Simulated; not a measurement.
**How the conductance of ZrB2/MoSe2/Hf changes with thickness**

Aim: the conductance of ZrB2/MoSe2/Hf junctions as the barrier thickens. The lower electrode is ZrB2 AlB2(0001), the upper one Hf hcp(0001); the barrier is MoSe2 3R layers (two layers in the relaxed core). In the first transport cell, after relaxation, the nearest pair of electrode and barrier is B–Se at 3.25 Å, at a slant, too long for a bond, at the lower face and Hf–Se at 2.73 Å, along the normal, at the upper one. A gap without bonds adds to the barrier. All share a net of side 3.18 Å, which strains the lower electrode by +0.0 %, the upper one by -0.6 % and the barrier by -3.6 %, against typed lattice constants near PBE's. The first steps treat the bulk electrodes alone.

Main program and level: unnamed code; PBE+D3(BJ) DFT, plane waves, PAW files, in the first sound run; inputs show where later runs differ.

**1. Starting point**

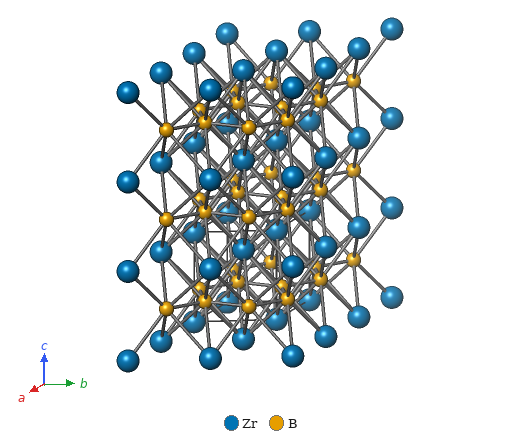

The cell as given, slightly off an axis (zirconium blue, boron orange). 3×2×3 cells are drawn. Some periodic images of atoms are drawn too.

**2. Layer spacing of the electrode, 3 atoms, electrode ZrB2 AlB2(0001)**

The electrode is held to the junction's net and relaxed along the normal; its spacing is used for the ideal lead layers.

File input.yaml:

```yaml
crystal:
  lattice:
    - [3.18, 0.0, 0.0]
    - [-1.59, 2.753960784, 0.0]
    - [0.0, 0.0, 3.55]
  atoms:
    - { symbol: Zr, position: [0.0, 0.0, 0.0] }
    - { symbol: B, position: [0.3333333333, 0.6666666667, 0.5] }
    - { symbol: B, position: [0.6666666667, 0.3333333333, 0.5] }
kpoints:
  mp_grid: { grid: [12, 12, 9] }
scf:
  occupations: { method: fermi_dirac, width: 0.1 }
  max_iter: 150
hamiltonian:
  xc: pbe
  dispersion: d3bj
relax:
  f_tol: 0.01
  max_steps: 40
  cell: { fix: [a, b, angles] }
```

Launch:

```
dft run input.yaml --threads 4 --pin off --max-ram 10240MiB --backend cpu --events-out ev --progress --plain --runs-dir out
```

Numbers of over 12 decimals in the logs are rounded to 6 here.

What it wrote:

```text
Engine: dft, aarch64-unknown-linux-gnu
Pseudopotentials: kind: paw
Pseudopotential: Zr, paw, valence charge 12, recommended cutoff 420 eV (normal), Zr.paw
Pseudopotential: B, paw, valence charge 3, recommended cutoff 420 eV (normal), B.paw
Functional definition: PBE
  parameter kappa = 0.804
  parameter beta = 0.066725
  exchange = pbe_x(kappa = kappa, mu = beta*pi^2/3)
  correlation = pbe_c(beta = beta)
Crystal: 3 atoms, lattice volume = 31.089 Å³
Basis set: ecut = 420 eV, 575 PW (Γ), exchange–correlation on 48×48×48 points (8 copies of the dense FFT grid, shifted against one another)
Bands: 13, of which v1, the nominal top of the filled ones, is band 9 counted from 1 (8 counted from 0)
Symmetry: 24 space group operations
Space group: P6/mmm (ITA 191), of the structure as read, at distance tolerance 3.1e-5 Å
k-points: 95 of 1296
Non-local potential: Zr, projectors of the file, l = 0: 3, l = 1: 2, l = 2: 2, l = 3: 2
Non-local potential: B, projectors of the file, l = 0: 2, l = 1: 2, l = 2: 1
PAW form: soft (Blöchl's): semilocal exchange-correlation on the pseudo side does not see the compensation charge
PAW one-centre angular grid: Zr, 590 points (default); XC on 64 Gauss nodes
PAW one-centre angular grid: B, 110 points (default); XC on 64 Gauss nodes
Initial density: superposition of atomic densities (neutral atoms: chi_scale 0, normalization atom), corrected by the library's trained network
Initial wavefunctions: pseudopotential atomic-orbital guess
Functional: x = pbe(κ = 0.804, μ = 0.219515), c = pbe(β = 0.066725)
SCF iter   1: F=—  HF=-4499.883792 eV  |F-HF|=—  |Δ(HF+E_count)|=         —  Δρ=1.50e-3  dr2=5.46e-4  ethr=1.77e-3  ⟨swp⟩=4.8  Hψ=5998  notcnv=0
preconditioner: auto → none  [metal: Δε(μ)=0.144 eV  Ē_g=8.770 eV  σ=0.100 eV  W_gap=0.34  n_scr=8 (ndim 8)  ℏωp=21.1 eV  f_vac=0.000  D(μ)=0.23/eV (n_scr^D=0)  sad-step TF]
SCF iter   2: F=—  HF=-4499.883772 eV  |F-HF|=—  |Δ(HF+E_count)|=   1.99e-5  Δρ=8.94e-4  dr2=2.85e-4  ethr=3.03e-6  ⟨swp⟩=2.1  Hψ=2708  notcnv=0
SCF iter   3: F=—  HF=-4499.883767 eV  |F-HF|=—  |Δ(HF+E_count)|=   5.58e-6  Δρ=3.63e-4  dr2=3.68e-5  ethr=1.58e-6  ⟨swp⟩=2.0  Hψ=1718  notcnv=0
SCF iter   4: F=—  HF=-4499.883770 eV  |F-HF|=—  |Δ(HF+E_count)|=   3.34e-6  Δρ=1.15e-4  dr2=2.47e-6  ethr=2.04e-7  ⟨swp⟩=2.9  Hψ=2104  notcnv=0
SCF iter   5: F=—  HF=-4499.883770 eV  |F-HF|=—  |Δ(HF+E_count)|=   4.58e-7  Δρ=6.86e-5  dr2=1.04e-6  ethr=1.37e-8  ⟨swp⟩=2.0  Hψ=2109  notcnv=0
SCF iter   6: F=—  HF=-4499.883769 eV  |F-HF|=—  |Δ(HF+E_count)|=   3.74e-7  Δρ=2.47e-5  dr2=1.31e-7  ethr=5.77e-9  ⟨swp⟩=2.7  Hψ=2090  notcnv=0
SCF iter   7: F=-4499.883769 eV  HF=-4499.883769 eV  |F-HF|=7.87e-9  |Δ(HF+E_count)|=   4.80e-8  Δρ=7.18e-6  dr2=1.03e-8  ethr=5.56e-10  ⟨swp⟩=4.0  Hψ=3566  notcnv=0
SCF 1 converged in 7 iterations: F = -4499.883769 eV  dr2 = 1.03e-8
  greatest PAW one-centre occupation: 0.996 electrons in one spin orbital (limit 2), on the Zr atom at site 0 (counted from 0), in its partial waves of l = 0
relax step   1: F+E_penalty+E_count = -4499.88376934 eV  Δ(F+E_penalty+E_count) = +0.000e0 eV  max|allowed force component| = 2.961e-16 eV/Å  Δτ_max = 0.0000 Å  P = -7.925 GPa  Ω = 31.089 Å³  fix = [a, b, alpha, beta, gamma]  reactions: a -8.187, b -8.187 GPa  (7 SCF iters, dr2 threshold 1.00e-7 eV, accepted)
Crystal: 3 atoms, lattice volume = 30.053 Å³
Initial density: handed on by an earlier stage of this run
Initial wavefunctions: those handed on with the density
iter 1 solved again at ethr=2.60e-5 eV; its pass at ethr=3.10e-3 eV (dr2=4.68e-3 eV) is discarded
SCF iter   1: F=—  HF=-4499.886986 eV  |F-HF|=—  |Δ(HF+E_count)|=         —  Δρ=3.27e-3  dr2=4.83e-3  ethr=2.60e-5  ⟨swp⟩=1.2  Hψ=8816  notcnv=0
preconditioner: auto → none  [metal: Δε(μ)=0.205 eV  Ē_g=17.056 eV  σ=0.100 eV  W_gap=0.43  n_scr=8 (ndim 8)  ℏωp=27.1 eV  f_vac=0.000  D(μ)=0.25/eV (n_scr^D=0)]
SCF iter   2: F=—  HF=-4499.885653 eV  |F-HF|=—  |Δ(HF+E_count)|=   1.33e-3  Δρ=1.40e-3  dr2=6.98e-4  ethr=2.60e-5  ⟨swp⟩=2.0  Hψ=1710  notcnv=0
SCF iter   3: F=—  HF=-4499.885471 eV  |F-HF|=—  |Δ(HF+E_count)|=   1.82e-4  Δρ=6.19e-4  dr2=6.33e-5  ethr=3.88e-6  ⟨swp⟩=2.0  Hψ=1721  notcnv=0
SCF iter   4: F=—  HF=-4499.885463 eV  |F-HF|=—  |Δ(HF+E_count)|=   7.69e-6  Δρ=2.09e-4  dr2=5.49e-6  ethr=3.52e-7  ⟨swp⟩=1.9  Hψ=1440  notcnv=0
SCF iter   5: F=-4499.885463 eV  HF=-4499.885463 eV  |F-HF|=1.77e-8  |Δ(HF+E_count)|=   2.33e-7  Δρ=2.66e-5  dr2=7.18e-8  ethr=1.67e-9  ⟨swp⟩=3.0  Hψ=4775  notcnv=0
SCF 2 converged in 5 iterations: F = -4499.885463 eV  dr2 = 7.18e-8
relax step   2: F+E_penalty+E_count = -4499.88546336 eV  Δ(F+E_penalty+E_count) = -1.694e-3 eV  max|allowed force component| = 2.220e-16 eV/Å  Δτ_max = 0.0000 Å  P = -0.275 GPa  Ω = 30.053 Å³  energy of the carried Pulay correction = +1.323e-3 eV  fix = [a, b, alpha, beta, gamma]  reactions: a -4.254, b -4.254 GPa  (5 SCF iters, dr2 threshold 3.00e-7 eV, accepted)
Crystal: 3 atoms, lattice volume = 30.581 Å³
iter 1 solved again at ethr=7.70e-6 eV; its pass at ethr=3.10e-3 eV (dr2=1.39e-3 eV) is discarded
SCF iter   1: F=—  HF=-4499.897232 eV  |F-HF|=—  |Δ(HF+E_count)|=         —  Δρ=1.71e-3  dr2=1.46e-3  ethr=7.70e-6  ⟨swp⟩=1.6  Hψ=8537  notcnv=0
preconditioner: auto → none  [metal: Δε(μ)=0.160 eV  Ē_g=8.892 eV  σ=0.100 eV  W_gap=0.38  n_scr=8 (ndim 8)  ℏωp=21.2 eV  f_vac=0.000  D(μ)=0.23/eV (n_scr^D=0)]
SCF iter   2: F=—  HF=-4499.896843 eV  |F-HF|=—  |Δ(HF+E_count)|=   3.89e-4  Δρ=7.63e-4  dr2=2.46e-4  ethr=7.70e-6  ⟨swp⟩=2.0  Hψ=1711  notcnv=0
SCF iter   3: F=—  HF=-4499.896782 eV  |F-HF|=—  |Δ(HF+E_count)|=   6.04e-5  Δρ=3.20e-4  dr2=1.79e-5  ethr=1.36e-6  ⟨swp⟩=2.0  Hψ=1711  notcnv=0
SCF iter   4: F=—  HF=-4499.896780 eV  |F-HF|=—  |Δ(HF+E_count)|=   1.97e-6  Δρ=9.86e-5  dr2=1.15e-6  ethr=9.92e-8  ⟨swp⟩=2.1  Hψ=1495  notcnv=0
SCF iter   5: F=-4499.896780 eV  HF=-4499.896780 eV  |F-HF|=4.09e-9  |Δ(HF+E_count)|=   1.22e-7  Δρ=1.00e-5  dr2=9.33e-9  ethr=1.67e-9  ⟨swp⟩=4.0  Hψ=4163  notcnv=0
SCF 3 converged in 5 iterations: F = -4499.896780 eV  dr2 = 9.33e-9
relax step   3: F+E_penalty+E_count = -4499.89678035 eV  Δ(F+E_penalty+E_count) = -1.132e-2 eV  max|allowed force component| = 6.353e-16 eV/Å  Δτ_max = 0.0000 Å  P = -4.370 GPa  Ω = 30.581 Å³  energy of the carried Pulay correction = +6.444e-4 eV  fix = [a, b, alpha, beta, gamma]  reactions: a -6.408, b -6.408 GPa  (5 SCF iters, dr2 threshold 3.00e-7 eV, accepted)
[...]
relax step   4: F+E_penalty+E_count = -4499.89682394 eV  Δ(F+E_penalty+E_count) = -4.359e-5 eV  max|allowed force component| = 3.886e-16 eV/Å  Δτ_max = 0.0000 Å  P = -4.227 GPa  Ω = 30.561 Å³  energy of the carried Pulay correction = +6.694e-4 eV  fix = [a, b, alpha, beta, gamma]  reactions: a -6.334, b -6.334 GPa  (3 SCF iters, dr2 threshold 2.18e-7 eV, accepted)
[...]
relax step   5: F+E_penalty+E_count = -4499.89623218 eV  Δ(F+E_penalty+E_count) = +5.918e-4 eV  max|allowed force component| = 3.886e-16 eV/Å  Δτ_max = 0.0000 Å  P = -4.249 GPa  Ω = 30.561 Å³  fix = [a, b, alpha, beta, gamma]  reactions: a -6.346, b -6.346 GPa  stress off target by 5.39e-2 GPa on what of the cell is left free  SCF on the basis re-selected at this cell (its energy is not comparable with the rows above)  (5 SCF iters)
[...]
relax step   6: F+E_penalty+E_count = -4499.89623760 eV  Δ(F+E_penalty+E_count) = -5.416e-6 eV  max|allowed force component| = 4.626e-16 eV/Å  Δτ_max = 0.0000 Å  P = -4.221 GPa  Ω = 30.558 Å³  energy of the carried Pulay correction = +4.793e-6 eV  fix = [a, b, alpha, beta, gamma]  reactions: a -6.332, b -6.332 GPa  (3 SCF iters, dr2 threshold 7.27e-9 eV, accepted)
iter 1 solved again at ethr=6.43e-8 eV; its pass at ethr=3.10e-3 eV (dr2=1.16e-5 eV) is discarded
SCF iter   1: F=—  HF=-4499.896231 eV  |F-HF|=—  |Δ(HF+E_count)|=         —  Δρ=2.52e-6  dr2=9.41e-10  ethr=6.43e-8  ⟨swp⟩=3.1  Hψ=9536  notcnv=0
eigensolver tolerance schedule: the retry pair's looser diagonalisation over-reported the residual by 12304.75 of it (diagonalisation noise at 0.34 of the residual, at the tolerance the schedule requests for it); recorded, not acted on — ethr = c·dr2/N_el stays at c = 1.0e-1
SCF iter   2: F=—  HF=-4499.896235 eV  |F-HF|=—  |Δ(HF+E_count)|=   4.44e-6  Δρ=1.15e-6  dr2=1.64e-10  ethr=5.23e-12  ⟨swp⟩=3.1  Hψ=2697  notcnv=0
SCF iter   3: F=—  HF=-4499.896235 eV  |F-HF|=—  |Δ(HF+E_count)|=  1.00e-11  Δρ=3.77e-7  dr2=4.21e-11  ethr=1.00e-12  ⟨swp⟩=5.7  Hψ=5205  notcnv=0
SCF iter   4: F=-4499.896235 eV  HF=-4499.896235 eV  |F-HF|=5.46e-12  |Δ(HF+E_count)|=  8.19e-12  Δρ=1.51e-7  dr2=7.27e-12  ethr=1.00e-12  ⟨swp⟩=5.2  Hψ=4698  notcnv=0
SCF 7 converged in 4 iterations: F = -4499.896235 eV  dr2 = 7.27e-12
relax step   7: F+E_penalty+E_count = -4499.89623541 eV  Δ(F+E_penalty+E_count) = +2.187e-6 eV  max|allowed force component| = 4.441e-16 eV/Å  Δτ_max = 0.0000 Å  P = -4.221 GPa  Ω = 30.558 Å³  fix = [a, b, alpha, beta, gamma]  reactions: a -6.332, b -6.332 GPa  stress off target by 3.77e-5 GPa on what of the cell is left free  SCF on the basis re-selected at this cell (its energy is not comparable with the rows above)  (4 SCF iters)
basis re-selected at this cell: Δ(F+E_penalty+E_count) = +2.187e-6 eV, ΔP = -0.000 GPa vs the last step (what re-selecting the basis moved, of the pressure what is left beyond the Pulay correction that the steps carried, after the strain that the cell walked since its last selection, with what the two solves' SCF thresholds leave and, on support functions, any second-order correction that the steps lacked; it is no m [...]
SCF converged after 4 iterations
Free energy (F): -4499.896235 eV
Harris-Foulkes:  -4499.896235 eV  (|F-HF|=5.46e-12)
Internal energy: -4499.888044 eV  (E = F + TS)
E sigma→0 (E₀):  -4499.892140 eV
Entropy (-TS):   -0.008191 eV (-2.730 meV/atom)
Fermi energy:    15.927246 eV
--- Per-component energies (eV) ---
  E_band       = -23.268677
  E_kinetic    = 435.676329
  E_local      = -553.164955  (includes V_loc(G=0)·N_el)
  E_nonlocal   = 100.546680
  E_hartree    = 175.275227
  E_xc         = -229.122455
  E_vxc        = -271.575119  (∫ρ·V_xc dr)
  E_paw        = -3110.911523  (= ΣΔE_a)
  E_vpaw       = -85.302109  (= ΣTr[D̂ρ^β])
  E_aug_tail   = 0.000018  (compensation charges beyond the density's cutoff)
  E_ewald      = -1317.010333
  E_disp       = -1.177033  (pairwise vdW)
  E_smearing   = -0.008191  (= −TS)
  E_closure    = 0.000000  (closes the sum)
  Σ components = -4499.896235   (vs F -4499.896235, Δ=0.00e0)
--- Forces (eV/Å), atoms counted from 1 ---
  atom   1  Zr     0.00000000     0.00000000     0.00000000
  atom   2  B      0.00000000    -0.00000000    -0.00000000
  atom   3  B      0.00000000     0.00000000     0.00000000
  max |Σ_I F_I| component: 3.70e-17 eV/Å
--- Stress (GPa, compression-positive) ---
       -6.332155       0.000000       0.000000
       -0.000000      -6.332155      -0.000000
        0.000000      -0.000000      -0.000038
  P = ⅓ Tr σ = -4.2214 GPa (-42.214 kbar)
--- Relaxed structure (5 steps of the walk, 5 accepted, 2 SCFs on fresh bases) ---
  F+E_penalty+E_count = -4499.89623541 eV   max|allowed force component| = 4.441e-16 eV/Å   (the final SCF, on the basis selected at the relaxed cell)
  cell:  # Å, volume = 30.5577 Å³
    - [3.180000, 0, 0]
    - [-1.590000, 2.753961, 0]
    - [0, 0, 3.489279]
  atoms:
    - { symbol: Zr, position: [0, 0, 0] }
    - { symbol: B, position: [0.333333, 0.666667, 0.500000] }
    - { symbol: B, position: [0.666667, 0.333333, 0.500000] }
```

The job ended after 4.2 s (4 threads of Arm Neoverse V1, shared host; peak memory 0.36 GiB; 14 s of CPU time).

The steps of the relaxation:

| step | energy less that of the first step (eV) | largest force component (eV/Å) | pressure (GPa) | volume (Å³) |
| --- | --- | --- | --- | --- |
| 1 | 0.0000 | 0.0000 | -7.93 | 31.09 |
| 2 | -0.0017 | 0.0000 | -0.28 | 30.05 |
| 3 | -0.0130 | 0.0000 | -4.37 | 30.58 |
| 4 | -0.0131 | 0.0000 | -4.23 | 30.56 |
| 5* | -0.0125 | 0.0000 | -4.25 | 30.56 |
| 6 | -0.0125 | 0.0000 | -4.22 | 30.56 |
| 7* | -0.0125 | 0.0000 | -4.22 | 30.56 |

Relaxation steps marked * repeat the geometry before them on a plane-wave basis chosen anew for their cell, so energy and pressure can jump there.

Forces are held to the 24 operations that the run works with; a distortion that breaks them can't arise in this run.

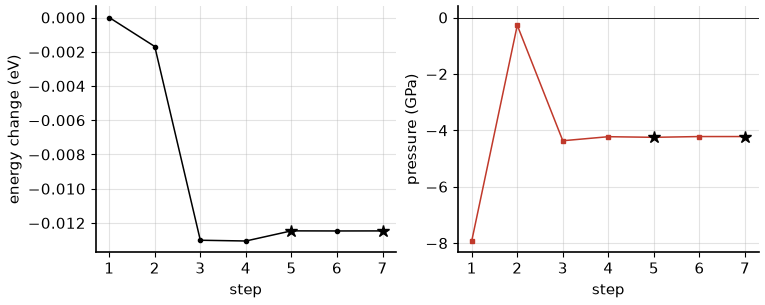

Energy and pressure along the relaxation. Stars mark steps on a basis chosen anew.

| conventional cell, symmetrised | before | after | change |
| --- | --- | --- | --- |
| a (Å) | 3.180 | 3.180 | -0.0 % |
| b (Å) | 3.180 | 3.180 | -0.0 % |
| c (Å) | 3.550 | 3.489 | -1.7 % |
| volume (Å³/atom) | 10.36 | 10.19 | -1.7 % |

Final coordinates:

```
Zr B
1.0
     3.18000    0.00000    0.00000
    -1.59000    2.75396    0.00000
     0.00000    0.00000    3.48928
Zr B
1 2
Direct
  0.00000 0.00000 0.00000
  0.33333 0.66667 0.50000
  0.66667 0.33333 0.50000
```

This step gave:

```
free energy  : -4499.8962 eV
Fermi energy : 15.93 eV
pressure     : -4.221 GPa
```

(Continued in part 2 of 6.)

[Logs are printed without paths, hosts, clocks, repeated set-up lines and the standing remarks that a program may print on its own settings, such as how far it seeks lower states.]

[Hosts, paths, dates, database ids (printed as entryN), source tags and the programs' standing remarks are cut or masked in the printed files.]
